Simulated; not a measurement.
**Single-point calculation, with input and output: CHF3 (charge +1)**

System: CHF3, charge +1, multiplicity 2.
Method: UKS PBE0-D4/def2-SVP.

The geometry comes from this level: PBE0-D4/def2-TZVPP.

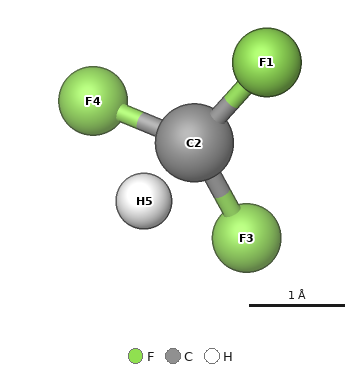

Fig. 1: The structure (ball-and-stick view, seen at a tilt; atoms are numbered from 1 in the order of the input). Bond lengths as drawn: C–F 1.27 Å.

Key numbers:

- outcome: converged
- total energy: −9174.7087 eV
- mean-field energy: −9174.6772 eV
- ⟨S²⟩: 0.754
- SCF solution under orbital rotations: stable
- hardware: 4 threads of Intel Xeon @ 2.50GHz (Skylake/Cascade Lake), 12 GiB of memory available, shared host
- wall time: 0.74 s (CPU time 2.4 s)
- peak memory: 0.15 GiB

Input:
```yaml
crystal:
  periodic: [false, false, false]
  atoms:
    - { symbol: F, position_ang: [1.10733214, -0.58377013, -0.0347498] }
    - { symbol: C, position_ang: [0.003306, 0.01285986, 0.15563736] }
    - { symbol: F, position_ang: [-1.05697938, -0.6718528, 0.02127671] }
    - { symbol: F, position_ang: [-0.05485848, 1.24065823, -0.16094241] }
    - { symbol: H, position_ang: [0.03434971, 0.12810485, 1.53587813] }
magnetization:
  spin_polarized: true
  initial_magnetization: 1
total_charge: 1
basis:
  gaussian: { orbitals: def2-SVP }
hamiltonian:
  xc: pbe0
  dispersion: d4
```

Run as:
```bash
dft run input.yaml --threads 4 --pin off --max-ram 10240MiB --backend cpu --events-out ev --progress --plain --runs-dir out
```

Log:
```
Engine: dft, x86_64-unknown-linux-gnu
Functional definition: PBE0
  parameter a = 0.25
  parameter kappa = 0.804
  parameter beta = 0.06672455060314922
  exchange = (1 - a)*pbe_x(kappa = kappa, mu = beta*pi^2/3) + a*exact_x
  correlation = pbe_c(beta = beta)
587 factors; integrals over basis functions are off by at most 1.1e-3 eV
mean field evaluation 1: about -9169.0903 eV, gradient 4.2e1 eV
mean field evaluation 2: about -9165.0678 eV, gradient 5.7e1 eV
mean field evaluation 4: about -9174.4758 eV, gradient 7.7e-1 eV
mean field evaluation 8: about -9174.6772 eV, gradient 5.0e-2 eV
mean field evaluation 16: about -9174.6772 eV, gradient 4.7e-5 eV
mean field -9174.67722283 eV, -337.1631691196 hartree, gradient 4.7e-5 eV, S^2 0.753651; 0 other end points of the search recorded, 0 dependent functions left out
reference -9174.67723406 eV, -337.1631695319 hartree; 17, 16 occupied and 44, 45 virtual orbitals, 587 factors
Total energy: -9174.70871582 eV, -337.1643264656 hartree
```
